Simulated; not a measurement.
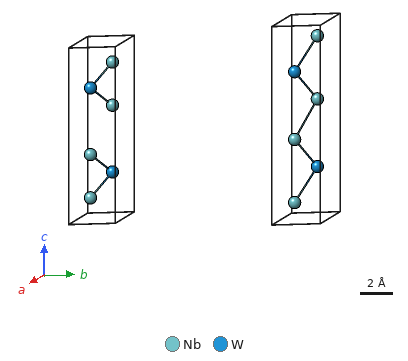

Two geometries of solid Nb2W (built on the 2H molybdenite_194 type) (coarse preliminary run), drawn at one scale. One is the start of a relaxation, the other its converged end. Style: ball-and-stick. Shown: the cell of the calculation, slightly off an axis.

Level of theory: DFT PBE, scalar-relativistic, plane waves, PAW. (plane-wave cutoff 420 eV; k-point mesh 6 × 6 × 2; occupations gaussian; smearing width 0.1 eV; no spin polarisation; cell and atoms relaxed; force threshold 0.04 eV/Å; at most 70 steps)

Which geometry has the lower energy?

The right one is the relaxed one. Case: 2H molybdenite type (P6_3/mmc, No. 194). The largest moves relative to the cell, 0.48 Å, are those of Nb atoms. W stays in place. Cell: a = b 2.986 → 3.098 Å (+3.8 %), c 11.615 → 13.056 Å (+12.4 %). Volume +21.0 %. Among the contacts that change: Nb–Nb 2.846 → 4.152 Å, Nb–W 2.235 → 2.740 Å, Nb–Nb 3.427 → 2.974 Å, W–W 2.986 → 3.098 Å. The space group stays P6_3/mmc (No. 194). After 7 accepted moves (10 points after the start) the energy has fallen by 2783 meV per atom. Largest force component: 14 eV/Å at the start, 0.0057 eV/Å at the end. The pressure goes from 125.82 to −0.07 GPa. The line search rejected the trial step at point 8 of the run, counted from 0. The SCF was repeated twice at an unchanged geometry on a basis and grid sized afresh for the cell, which shifted the energy by 1.4 meV per atom at most.

Time and hardware: the PBE cell relaxation behind this (6 atoms in its input) took 84 s of wall time on one thread of Arm Neoverse N1, with a peak memory of 0.4 GiB. Command: `dft run input.yaml --threads 1 --pin off --max-ram 2560MiB --backend cpu --events-out ev --progress --plain --runs-dir out`. The host was shared with other jobs. The program was a development build.
